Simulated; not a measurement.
**Ge2H7N: density, localisation and related maps**

```xyz
10

Ge    0.8460   -0.6805   -1.4305
Ge    3.1146   -0.3095   -0.5844
N    -0.1396   -1.5143   -0.0753
H    -0.2663   -0.9061    0.7309
H    -1.0659   -1.7841   -0.4013
H     0.2349    0.6654   -1.9396
H     0.8459   -1.6744   -2.6191
H     3.9612    0.4731   -1.6184
H     3.8257   -1.6499   -0.2875
H     3.0831    0.5189    0.7243
```

Geometry: B3LYP/6-31G*.

Level of theory: isolated molecule in a Gaussian basis; Kohn-Sham density functional theory, functional PBE0.

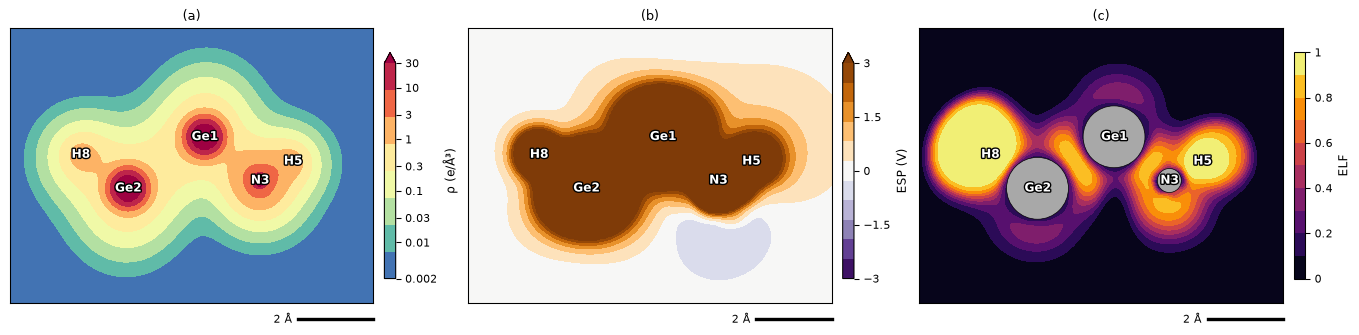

Figure 1. (a) total electron density; (b) molecular electrostatic potential; (c) ELF on the plane of atoms Ge2, Ge1 and N3. Grey discs cover the atomic cores in the ELF map.

### What do the fields say about this system?

- The plane passes through Ge, N and H nuclei.
- Ge–N (1.87 Å): the density is about 0.92 e/Å³ at the midpoint; the ELF peaks at about 0.90 in the valence shell of N, 0.7 Å from its nucleus, and is about 0.55 at the midpoint.
- Ge–Ge (2.45 Å): ρ at the midpoint is about 0.58 e/Å³; the ELF peaks at about 0.90 between the atoms; localised, covalent bonding.
- N–H (1.02 Å): ρ at the midpoint is about 2.8 e/Å³; the ELF climbs to about 1 towards the hydrogen, as it does in any bond to H: a covalent bond by its length.
- Ge–H (1.55 Å): the density is about 1 e/Å³ at the midpoint; the ELF climbs to about 1 towards the hydrogen.
- In this plane, outside the dense part of the molecule, the potential is most negative (−0.8 V) near H4, which lies off the plane.

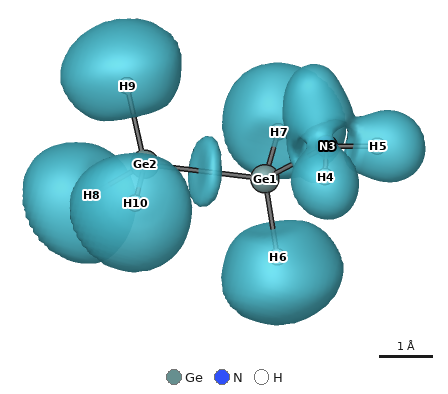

Figure 2. Isosurface of the ELF at 0.8 (cyan), seen from one side. Core shells and regions of very low density are left out.

### Identify the bonds, lone pairs and shells in this picture.

At this value the surface marks out one region between bonded Ge–Ge atoms (shared pairs), five regions around hydrogen nuclei and one joined region spread over several atoms (H, N), in which their bonds and any lone pairs are merged.

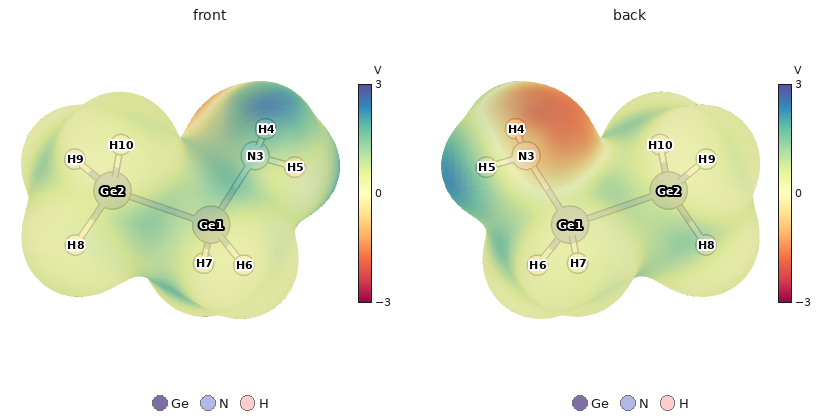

Figure 3. The electrostatic potential painted on the density surface at 0.004 e/bohr³, seen from the front and from behind; the colour scale runs from red (negative) to blue (positive).

### Where is the surface potential most negative and most positive?

The most negative region (about −1.8 V, or −42 kcal/mol for a unit charge) lies over N3, the most positive (about +2.4 V, or +55 kcal/mol for a unit charge) over H4 and H5. N3 is a likely acceptor of a hydrogen bond.

### What dipole moment does the calculation give?

Its dipole moment is 1.16 D.

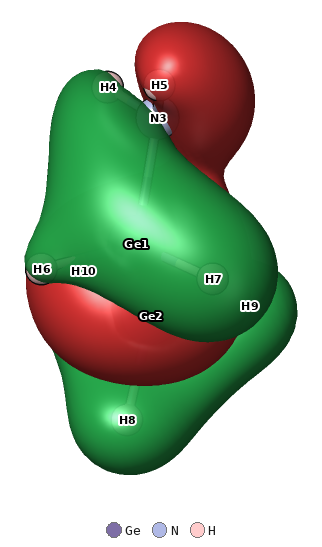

Figure 4. The HOMO−1 at ±0.06 Å⁻³ᐟ² (green and red are the two phases), seen at an oblique angle.

### Describe this orbital and give its energy.

It lies mainly on Ge1 (about 30 %), Ge2 (about 30 %), N3 (about 15 %) and H7 (about 5 %). Its energy is −8.21 eV.

Timing: the run behind this (10 atoms in its input) took 17 s of wall time on one thread of Arm Neoverse V1. The command was `dft run input.yaml --threads 1 --pin off --max-ram 2610MiB --events-out events.jsonl --progress --plain --runs-dir runs`. The host was shared with other jobs. The program was a development build.
